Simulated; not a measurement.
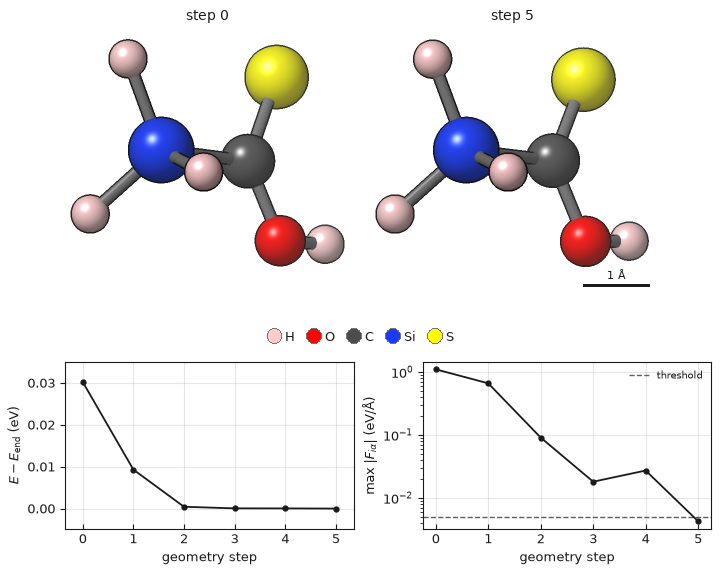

First and last geometry of a relaxation of CH$_{4}$OSSi, with the history of the run. A ball-and-stick model, seen from a free direction.



All numbers below come from RKS PBE0-D4/def2-TZVP.

The input:
```yaml
crystal:
  periodic: [false, false, false]
  atoms:
    - {symbol: H, position_ang: [-0.047034, 1.014480, -1.574914]}
    - {symbol: O, position_ang: [-0.123980, 0.096971, -1.217231]}
    - {symbol: C, position_ang: [0.016849, 0.084855, 0.087268]}
    - {symbol: Si, position_ang: [-0.115824, -1.662283, 0.840369]}
    - {symbol: S, position_ang: [0.286131, 1.406019, 1.028501]}
    - {symbol: H, position_ang: [0.023887, -1.551498, 2.307195]}
    - {symbol: H, position_ang: [0.968583, -2.488045, 0.253814]}
    - {symbol: H, position_ang: [-1.437331, -2.220453, 0.461411]}
basis:
  gaussian: {orbitals: def2-TZVP}
hamiltonian: {xc: pbe0, dispersion: d4}
relax: {f_tol: 0.005, max_steps: 200}
```

Run as
```bash
dft run in.yaml --threads 4 --pin off --events-out ev --progress --plain --max-ram 9574MiB
```

Q: What do the curves and the structures tell?

A: It converged. The largest moves after the best rigid fit, 0.050 Å, are those of H1 and S5. By element the largest moves are S 0.050 Å, H 0.049 Å, O 0.011 Å, C 0.009 Å, Si 0.002 Å. Among the contacts that change: C3–S5 1.644 → 1.624 Å, O2–C3 1.312 → 1.332 Å, H1–O2 0.988 → 0.973 Å, C3–Si4 1.907 → 1.902 Å. Bond angles that change, for instance: H1–O2–C3 111.1° → 107.8°, Si4–C3–S5 121.4° → 123.6°. After 5 geometry steps the energy has fallen by 0.030 eV. Largest force component: 1.1 eV/Å at the start, 0.0043 eV/Å at the end.

```
step  E − E(0), eV  largest force component, eV/Å
   0        0.0000                         1.1049
   1       -0.0209                         0.6627
   2       -0.0298                         0.0910
   3       -0.0302                         0.0181
   4       -0.0302                         0.0273
   5       -0.0302                         0.0043
```

Timing: the PBE0-D4/def2-TZVP relaxation behind this (8 atoms in its input) took 33 s of wall time on 4 threads of Intel Xeon at 2.5 GHz. The host was shared with other jobs. The program was a development build.
